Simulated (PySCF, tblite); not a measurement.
# C₅H₁₄BNS: geometry, infrared bands and NMR shifts

Wanted: the infrared bands and NMR shifts of C₅H₁₄BNS (`CC[C@H](C)CSBN`), by calculation.

The runs use tblite 0.8.0 and PySCF 2.14.0, with density-fitted response routines of our own; the level of theory stands in each step. All values are computed, except where a source is named. Atoms count from 0, in the outputs and in this text.

**1. Starting geometry**

22 atoms, charge 0, multiplicity 1; geometry from: force field or distance geometry start.

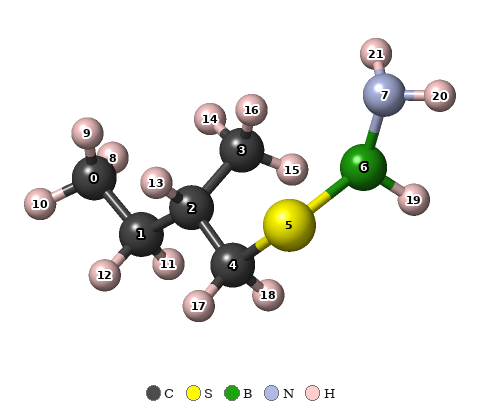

As it starts; carbon dark grey, sulfur yellow, boron green, nitrogen light blue, hydrogen pink, atoms numbered.

**2. Geometry optimisation with GFN2-xTB**

The job: settings as JSON, then the geometry in Å.

```
{"job": {"kind": "relax", "xc": "GFN2-xTB", "basis": "xTB"}, "charge": 0, "multiplicity": 1}
C     -2.948700     0.528900     0.343500
C     -2.056900    -0.611000    -0.002500
C     -0.607900    -0.435000     0.451800
C      0.025900     0.780800    -0.183700
C      0.237000    -1.623300     0.231400
S      1.902900    -1.257500     0.799500
B      2.814400     0.033100    -0.207800
N      3.688700     1.129900     0.445000
H     -3.161600     1.202700    -0.508400
H     -2.526400     1.085500     1.212600
H     -3.946100     0.080400     0.641100
H     -2.169300    -0.866600    -1.064200
H     -2.447500    -1.516500     0.561300
H     -0.643900    -0.265600     1.558700
H     -0.800500     1.542200    -0.275900
H      0.531300     0.596100    -1.112400
H      0.737000     1.246500     0.555200
H     -0.104800    -2.533600     0.779200
H      0.295200    -1.902500    -0.863900
H      3.251400    -0.362700    -1.249100
H      4.641500     1.100500     0.006200
H      3.277900     2.067200     0.204300
```

Started as:

```
OMP_NUM_THREADS=1 python probes_run.py task.json out
```

This one command runs all jobs of the session in turn.

What it wrote:

```text
step      E/eV     max force
  0    -686.24726    2.653
  1    -686.69550    1.509
  2    -686.85086    0.899
  3    -686.95158    1.072
  4    -687.03953    0.850
  5    -687.11731    0.684
  6    -687.17338    0.743
  7    -687.24124    0.950
  8    -687.32171    1.136
  9    -687.41893    1.273
 10    -687.54755    1.299
 11    -687.69025    1.063
 12    -687.81332    0.985
 13    -687.89269    0.854
 14    -687.85576    2.324
 15    -687.98478    0.630
 16    -688.02565    0.526
 17    -688.08725    0.414
 18    -688.10975    0.388
 19    -688.14352    0.376
 20    -688.16266    0.375
 21    -688.18646    0.360
 22    -688.21176    0.363
 23    -688.23459    0.335
 24    -688.24878    0.569
 25    -688.25916    0.378
 26    -688.26613    0.219
 27    -688.27341    0.165
 28    -688.27975    0.178
 29    -688.28640    0.169
 30    -688.29369    0.236
 31    -688.30193    0.217
 32    -688.30928    0.216
 33    -688.31565    0.220
 34    -688.32206    0.203
 35    -688.33016    0.234
 36    -688.33927    0.227
 37    -688.34800    0.451
 38    -688.35469    0.225
 39    -688.36278    0.343
 40    -688.37270    0.221
 41    -688.38219    0.193
 42    -688.38717    0.179
 43    -688.39197    0.187
 44    -688.39732    0.169
 45    -688.40233    0.221
 46    -688.40670    0.192
 47    -688.41110    0.213
 48    -688.41623    0.184
 49    -688.42217    0.187
 50    -688.42808    0.181
 51    -688.43331    0.143
 52    -688.43934    0.172
 53    -688.44739    0.214
 54    -688.45565    0.198
 55    -688.46020    0.196
 56    -688.46330    0.138
 57    -688.46508    0.113
 58    -688.46725    0.090
 59    -688.46895    0.098
 60    -688.47035    0.089
 61    -688.47113    0.080
 62    -688.47189    0.074
 63    -688.47270    0.064
 64    -688.47349    0.071
 65    -688.47423    0.053
 66    -688.47503    0.085
 67    -688.47596    0.075
 68    -688.47709    0.087
 69    -688.47852    0.084
 70    -688.47981    0.078
 71    -688.48106    0.076
 72    -688.48210    0.060
 73    -688.48291    0.061
 74    -688.48364    0.055
 75    -688.48446    0.074
 76    -688.48546    0.085
 77    -688.48660    0.091
 78    -688.48775    0.091
 79    -688.48882    0.069
 80    -688.48984    0.067
 81    -688.49093    0.071
 82    -688.49200    0.085
 83    -688.49301    0.071
 84    -688.49385    0.066
 85    -688.49458    0.055
 86    -688.49522    0.058
 87    -688.49579    0.066
 88    -688.49630    0.063
 89    -688.49675    0.051
 90    -688.49719    0.053
 91    -688.49767    0.063
 92    -688.49820    0.057
 93    -688.49873    0.043
 94    -688.49912    0.038
 95    -688.49938    0.039
 96    -688.49959    0.039
 97    -688.49984    0.036
 98    -688.50015    0.034
 99    -688.50045    0.036
100    -688.50067    0.032
101    -688.50083    0.030
102    -688.50101    0.035
103    -688.50124    0.050
104    -688.50153    0.056
105    -688.50181    0.043
106    -688.50205    0.037
107    -688.50224    0.029
108    -688.50241    0.027
109    -688.50254    0.025
110    -688.50262    0.023
111    -688.50267    0.013
112    -688.50270    0.013
113    -688.50275    0.014
114    -688.50280    0.018
115    -688.50285    0.021
116    -688.50288    0.015
117    -688.50291    0.015
118    -688.50294    0.017
119    -688.50299    0.024
120    -688.50303    0.022
121    -688.50306    0.012
122    -688.50308    0.011
123    -688.50309    0.009
```

Relaxation path: (not every step is listed)

| step | energy from step 0 (eV) | largest force (eV/Å) |
| --- | --- | --- |
| 0 | 0.0000 | 2.6527 |
| 1 | -0.4482 | 1.5095 |
| 2 | -0.6036 | 0.8986 |
| 3 | -0.7043 | 1.0724 |
| 4 | -0.7923 | 0.8500 |
| 5 | -0.8700 | 0.6841 |
| 6 | -0.9261 | 0.7427 |
| 7 | -0.9940 | 0.9500 |
| 8 | -1.0745 | 1.1360 |
| 19 | -1.8963 | 0.3758 |
| 30 | -2.0464 | 0.2361 |
| 41 | -2.1349 | 0.1933 |
| 52 | -2.1921 | 0.1718 |
| 63 | -2.2254 | 0.0639 |
| 74 | -2.2364 | 0.0549 |
| 85 | -2.2473 | 0.0555 |
| 96 | -2.2523 | 0.0392 |
| 107 | -2.2550 | 0.0285 |
| 118 | -2.2557 | 0.0168 |
| 119 | -2.2557 | 0.0238 |
| 120 | -2.2558 | 0.0222 |
| 121 | -2.2558 | 0.0121 |
| 122 | -2.2558 | 0.0112 |
| 123 | -2.2558 | 0.0093 |

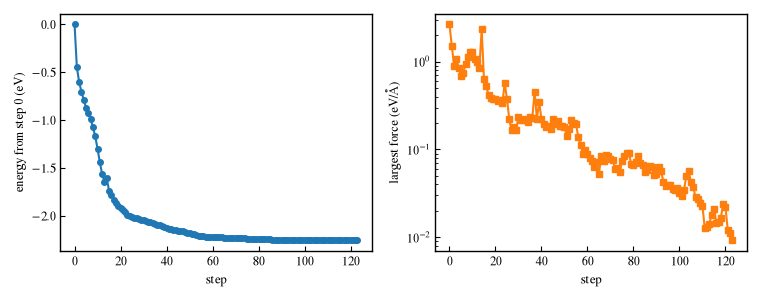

Energy and largest force along the relaxation.

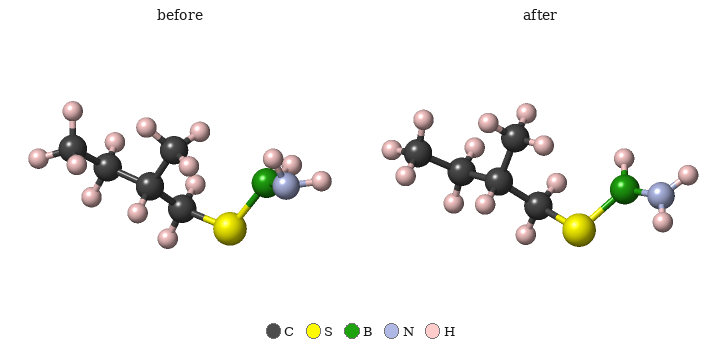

Before and after, at one scale.

Close pairs (by a distance rule), those that changed most:

| bond | before (Å) | after (Å) | change (Å) |
| --- | --- | --- | --- |
| B6–N7 | 1.547 | 1.385 | -0.162 |
| S5–B6 | 1.874 | 1.800 | -0.074 |
| C2–C4 | 1.475 | 1.529 | +0.054 |
| C0–H10 | 1.133 | 1.088 | -0.046 |
| N7–H21 | 1.051 | 1.006 | -0.045 |
| N7–H20 | 1.049 | 1.005 | -0.045 |
| C1–H12 | 1.136 | 1.093 | -0.043 |
| C4–H18 | 1.132 | 1.089 | -0.043 |

The next job starts from the end point, and lists it.

**3. Vibrational analysis with GFN2-xTB**

The job: settings as JSON, then the geometry in Å.

```
{"job": {"kind": "ir", "xc": "GFN2-xTB", "basis": "xTB"}, "charge": 0, "multiplicity": 1}
C     -3.223289     0.171123     0.285624
C     -2.017033    -0.726499     0.035130
C     -0.691618    -0.102439     0.490973
C     -0.344023     1.145165    -0.315912
C      0.417002    -1.148676     0.375603
S      1.959302    -0.638536     1.227750
B      3.003256    -0.059736    -0.119692
N      4.241722     0.484109     0.177419
H     -3.175553     1.072754    -0.318759
H     -3.270291     0.458652     1.333621
H     -4.141032    -0.355730     0.033632
H     -1.953583    -0.964237    -1.029561
H     -2.163617    -1.665604     0.574521
H     -0.780541     0.175227     1.547003
H     -1.064364     1.937663    -0.133710
H     -0.334570     0.919986    -1.381076
H      0.640046     1.513351    -0.032617
H      0.112306    -2.075125     0.863143
H      0.655953    -1.354562    -0.666670
H      2.641006    -0.155882    -1.227776
H      4.891718     0.812544    -0.514936
H      4.586791     0.575838     1.118078
```

What it wrote:

```text
mode    cm-1     km/mol
  1      39.3      2.87
  2      50.6      0.68
  3      73.9      0.11
  4     123.3      0.14
  5     179.0      2.37
  6     198.6      2.24
  7     201.3      0.21
  8     257.7      0.73
  9     263.2      1.93
 10     312.7      2.05
 11     390.1      0.21
 12     434.0      0.99
 13     443.6      0.39
 14     482.5      1.14
 15     571.3    232.24
 16     673.0     10.53
 17     751.0      0.01
 18     781.5     23.22
 19     810.9      4.91
 20     842.7      5.43
 21     875.7     12.50
 22     892.9     10.81
 23     955.3      5.80
 24     988.5      9.07
 25    1034.8      7.68
 26    1069.0    112.84
 27    1080.6      3.70
 28    1089.8      0.54
 29    1149.1      0.17
 30    1164.5     11.04
 31    1202.6      1.52
 32    1238.5      3.95
 33    1264.5      0.14
 34    1302.0      0.31
 35    1318.0    278.91
 36    1339.5      1.95
 37    1355.2      0.14
 38    1413.1      5.48
 39    1414.6      2.99
 40    1446.0      0.41
 41    1490.6      0.25
 42    1498.5      0.88
 43    1501.6      2.58
 44    1505.4      3.47
 45    1517.1      2.48
 46    1529.2    148.65
 47    2633.0    113.11
 48    2936.9     17.83
 49    2962.3     42.81
 50    2975.5     24.30
 51    2984.2     28.14
 52    2992.3     24.16
 53    3021.7     38.01
 54    3028.6     31.95
 55    3031.8     54.72
 56    3035.5     48.76
 57    3046.1      6.08
 58    3051.3     55.50
 59    3495.6      8.75
 60    3533.7      1.01
```

Which atoms move in the most intense modes:

| cm⁻¹ | km/mol | atoms |
| --- | --- | --- |
| 571 | 232.2 | H21 51 %, N7 21 %, H20 17 % |
| 1069 | 112.8 | H19 57 %, B6 16 %, N7 11 % |
| 1318 | 278.9 | B6 58 %, N7 22 % |
| 1529 | 148.7 | H21 41 %, H20 39 %, N7 17 % |
| 2633 | 113.1 | H19 92 % |
| 3032 | 54.7 | H10 68 %, H9 20 % |
| 3036 | 48.8 | H9 70 %, H10 18 % |
| 3051 | 55.5 | H14 55 %, H8 35 % |

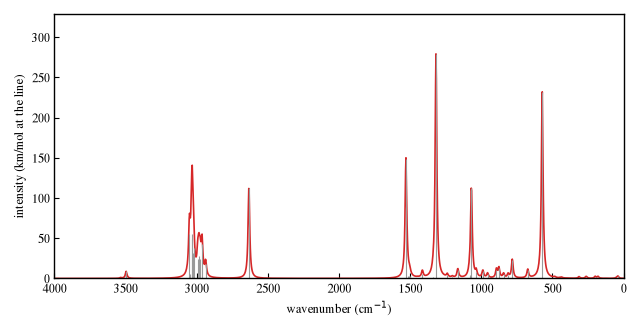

The infrared spectrum from these modes, unscaled. Lines are broadened to a width of 14 cm⁻¹ (Lorentzian).

**4. NMR shieldings: PBE0/pcSseg-1**

The job, as its differences from that of step 3:

```diff
@@ -1,2 +1,2 @@
-{"job": {"kind": "ir", "xc": "GFN2-xTB", "basis": "xTB"}, "charge": 0, "multiplicity": 1}
+{"job": {"kind": "nmr", "xc": "PBE0", "basis": "pcSseg-1"}, "charge": 0, "multiplicity": 1}
 C     -3.223289     0.171123     0.285624
```

Method: GIAO PBE0/pcSseg-1 NMR shielding, non-relativistic, gas phase.

What it wrote:

```text
coarse grid: 17888 points
cycle   1  E = -676.1819811533  dE =  6.668e-01  |g| = 4.949e-01  |ddm| = 3.976e+00
cycle   2  E = -676.1728547252  dE =  9.126e-03  |g| = 5.569e-01  |ddm| = 8.847e-01
cycle   3  E = -676.2459689458  dE = -7.311e-02  |g| = 6.658e-02  |ddm| = 4.471e-01
cycle   4  E = -676.2469228012  dE = -9.539e-04  |g| = 2.903e-02  |ddm| = 9.005e-02
cycle   5  E = -676.2471059687  dE = -1.832e-04  |g| = 6.204e-03  |ddm| = 2.601e-02
cycle   6  E = -676.2471143215  dE = -8.353e-06  |g| = 2.114e-03  |ddm| = 8.390e-03
final grid: 165200 points
cycle   7  E = -676.2943793858  dE = -5.778e-05  |g| = 1.223e-02  |ddm| = 3.653e-02
cycle   8  E = -676.2943553656  dE =  2.402e-05  |g| = 1.560e-02  |ddm| = 2.583e-02
cycle   9  E = -676.2944170318  dE = -6.167e-05  |g| = 9.930e-04  |ddm| = 1.592e-02
cycle  10  E = -676.2944172735  dE = -2.416e-07  |g| = 2.867e-04  |ddm| = 1.308e-03
cycle  11  E = -676.2944172918  dE = -1.832e-08  |g| = 6.804e-05  |ddm| = 2.686e-04
cycle  12  E = -676.2944172929  dE = -1.171e-09  |g| = 1.992e-05  |ddm| = 1.098e-04
cycle  13  E = -676.2944172930  dE = -7.822e-11  |g| = 4.863e-06  |ddm| = 1.834e-05
converged SCF energy = -676.2944172930

GIAO shielding tensors (ppm)
atom      isotropic    diamagn.    paramagn.     s11        s22        s33       span
  0 C      171.827     245.395     -73.568    158.848    169.792    186.841     27.993
  1 C      152.177     248.458     -96.281    139.776    144.459    172.295     32.518
  2 C      143.770     249.674    -105.903    120.295    146.185    164.831     44.535
  3 C      169.410     250.704     -81.294    152.138    169.473    186.619     34.481
  4 C      139.531     250.863    -111.332    116.475    139.101    163.017     46.543
  5 S      519.682    1060.015    -540.334    444.414    513.073    601.558    157.144
  6 B       59.634     199.036    -139.402     19.139     54.651    105.112     85.973
  7 N      170.777     314.095    -143.319     85.045    211.147    216.139    131.094
  8 H       30.505      29.851       0.654     25.345     30.308     35.862     10.517
  9 H       30.948      29.357       1.591     26.553     29.127     37.165     10.612
 10 H       30.520      26.875       3.645     25.660     27.561     38.338     12.678
 11 H       30.778      32.495      -1.717     26.434     30.773     35.128      8.694
 12 H       30.285      32.237      -1.952     24.703     30.712     35.440     10.737
 13 H       30.635      34.994      -4.359     26.417     30.906     34.583      8.165
 14 H       30.562      32.808      -2.247     25.280     29.602     36.803     11.523
 15 H       31.743      33.331      -1.589     28.138     29.339     37.752      9.614
 16 H       30.046      33.322      -3.276     24.347     30.702     35.090     10.742
 17 H       28.836      33.054      -4.218     22.099     30.356     34.053     11.954
 18 H       29.498      33.473      -3.976     24.357     30.350     33.786      9.429
 19 H       26.456      32.410      -5.954     23.510     25.267     30.593      7.083
 20 H       27.894      28.033      -0.139     22.772     24.124     36.786     14.014
 21 H       28.088      29.805      -1.717     22.520     26.777     34.968     12.448
```

It took 2.9 min on 1 thread of Intel Xeon at 2.50GHz, shared host; peak memory 0.91 GiB.

The references, computed at this level on geometries of the same kind, shield at (ppm): 1H TMS 31.72, 13C TMS 186.9, 15N NH3 267.7, 11B BF3·OEt2 100.1, 33S CS2 504. Their shielding less the atom's gives the shift. The references are single molecules in the gas phase, so shifts against H2O, NH3 or PH3 are not on the usual liquid scales. Atoms listed in one row are averaged.

| atoms | environment | σ (ppm) | δ (ppm) | δ scaled to CDCl3 |
| --- | --- | --- | --- | --- |
| C4 | sp3 CH2 bonded to S | 139.5 | 47.4 | 39.9 |
| C2 | sp3 CH | 143.8 | 43.2 | 40.2 |
| C1 | sp3 CH2 | 152.2 | 34.7 | 32.0 |
| C3 | methyl carbon | 169.4 | 17.5 | 15.2 |
| C0 | methyl carbon | 171.8 | 15.1 | 12.8 |
| H19 | hydrogen on a boron bonded to N, S | 26.46 | 5.26 | – |
| H20, H21 | hydrogen on a nitrogen bonded to B | 27.99 | 3.73 | – |
| H17 | hydrogen on an sp3 CH2 bonded to S | 28.84 | 2.88 | 2.82 |
| H18 | hydrogen on an sp3 CH2 bonded to S | 29.50 | 2.22 | 2.20 |
| H12 | hydrogen on an sp3 CH2 | 30.28 | 1.43 | 1.46 |
| H13 | hydrogen on an sp3 CH | 30.64 | 1.08 | 1.13 |
| H8, H9, H10 | hydrogen on a methyl carbon | 30.66 | 1.06 | 1.10 |
| H11 | hydrogen on an sp3 CH2 | 30.78 | 0.94 | 0.99 |
| H14, H15, H16 | hydrogen on a methyl carbon | 30.78 | 0.93 | 0.99 |
| S5 | sulfur bonded to C, B | 520 | -16 | – |
| B6 | boron bonded to N, S, H | 59.6 | 40.4 | – |
| N7 | nitrogen bonded to B, 2 H | 170.8 | 97.0 | – |

The scaled column applies a straight-line fit of computed shieldings to shifts measured in CDCl3, with any fitted terms for Cl, Br or S neighbours (root-mean-square error 0.16 ppm for H, 1.9 ppm for C).

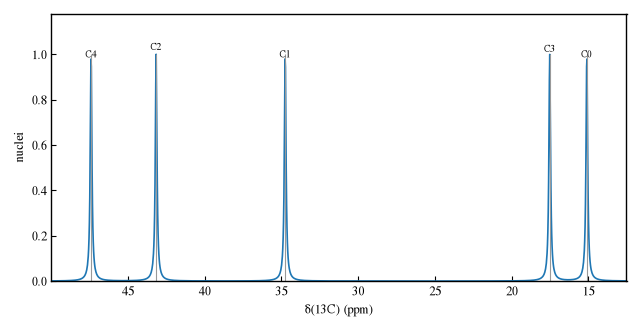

13C lines at the computed shifts, without couplings. Lines are broadened to a width of 0.13 ppm (Lorentzian).

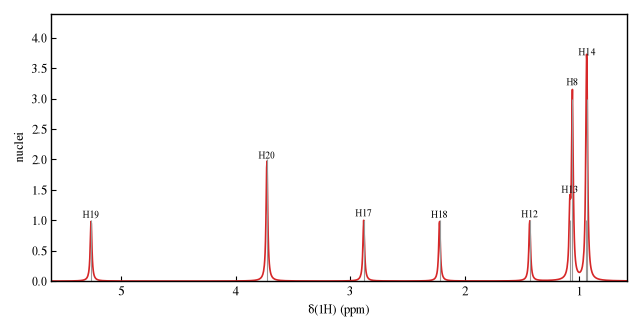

1H lines at the computed shifts, without couplings. Lines are broadened to a width of 0.02 ppm (Lorentzian).

Charges from the same density, by scheme (e):

| atoms | Mulliken | IAO | Hirshfeld | ESP fit |
| --- | --- | --- | --- | --- |
| C0 | -0.25 | -0.42 | -0.12 | -0.25 |
| C1 | -0.23 | -0.25 | -0.06 | 0.03 |
| C2 | -0.35 | -0.09 | -0.02 | 0.40 |
| C3 | -0.21 | -0.42 | -0.12 | -0.67 |
| C4 | -0.27 | -0.32 | -0.06 | -0.42 |
| S5 | -0.18 | 0.03 | -0.05 | -0.29 |
| B6 | 0.21 | -0.04 | 0.08 | 0.42 |
| N7 | -0.45 | -0.54 | -0.24 | -0.98 |

Mulliken charges:

C0 -0.25; C1 -0.23; C2 -0.35; C3 -0.21; C4 -0.27; S5 -0.18; B6 0.21; N7 -0.45; H8 0.11; H9 0.11; H10 0.12; H11 0.11; H12 0.11; H13 0.12; H14 0.12; H15 0.10; H16 0.14; H17 0.15; H18 0.15; H19 0.01; H20 0.20; H21 0.19

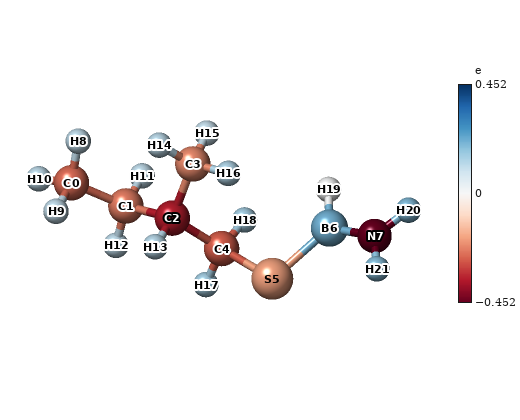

Mulliken charges, as colours on the atoms.

Mayer bond orders: C0–C1 1.06, C1–C2 1.00, C2–C3 1.02, C2–C4 0.99, C4–S5 1.02, S5–B6 1.10, B6–N7 1.35.

Orbitals, density, ELF and potential are computed afterwards from the orbital file.

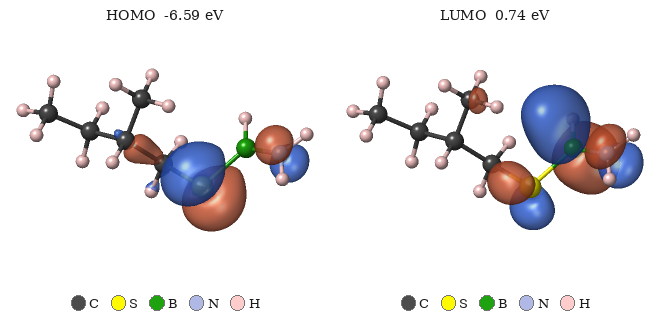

Frontier orbitals at PBE0/pcSseg-1; each surface holds 70 % of the orbital's density, blue and red mark the sign.

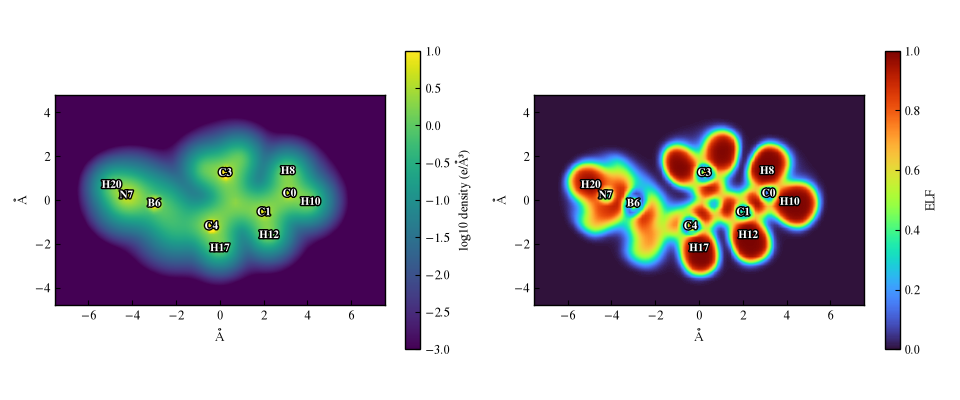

Density (left) and ELF (right) in a plane through or near 11 of the atoms.

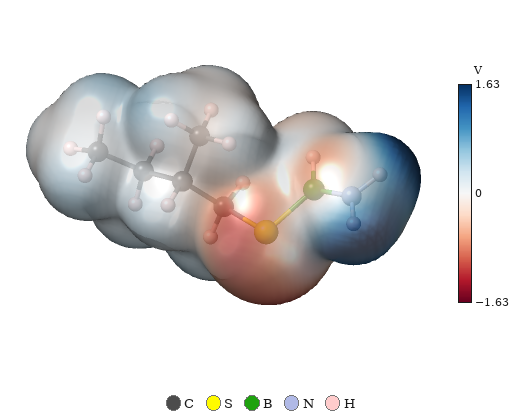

Electrostatic potential on the surface of density 0.002 e/bohr³; red is low, blue high. It runs from -1.05 V near S5 to 1.63 V near H20.

**5. Outcome**

| quantity | value |
| --- | --- |
| strongest single infrared mode (GFN2-xTB) | 1318 cm⁻¹, 279 km/mol |
| zero-point energy (GFN2-xTB) | 119.0 kcal/mol |
| 13C shifts against TMS (PBE0/pcSseg-1) | 47.4, 43.2, 34.7, 17.5, 15.1 ppm |
| 1H shifts against TMS (PBE0/pcSseg-1) | 5.26, 3.73, 2.88, 2.22, 1.43, 1.08, 1.06, 0.94, 0.93 ppm |
| 33S shifts against CS2 (PBE0/pcSseg-1) | -16 ppm |
| 11B shifts against BF3·OEt2 (PBE0/pcSseg-1) | 40.4 ppm |
| 15N shifts against NH3 (PBE0/pcSseg-1) | 97.0 ppm |
| surface potential, least and greatest | -1.05 V and 1.63 V |

What this shows: Relaxing lowered the energy by 2.256 eV in 123 steps; the bonded pair that moved most is B6–N7, from 1.547 to 1.385 Å. All 60 modes are real, so the xTB geometry is a minimum. The strongest single mode, at 1318 cm⁻¹, moves mainly B6. GFN2-xTB is a fitted tight-binding method: band positions and strengths are rough. Its intensities can rank the bands wrongly. At PBE0/pcSseg-1: Shielding is most anisotropic at S5 (span 157 ppm, paramagnetic term -540 ppm).
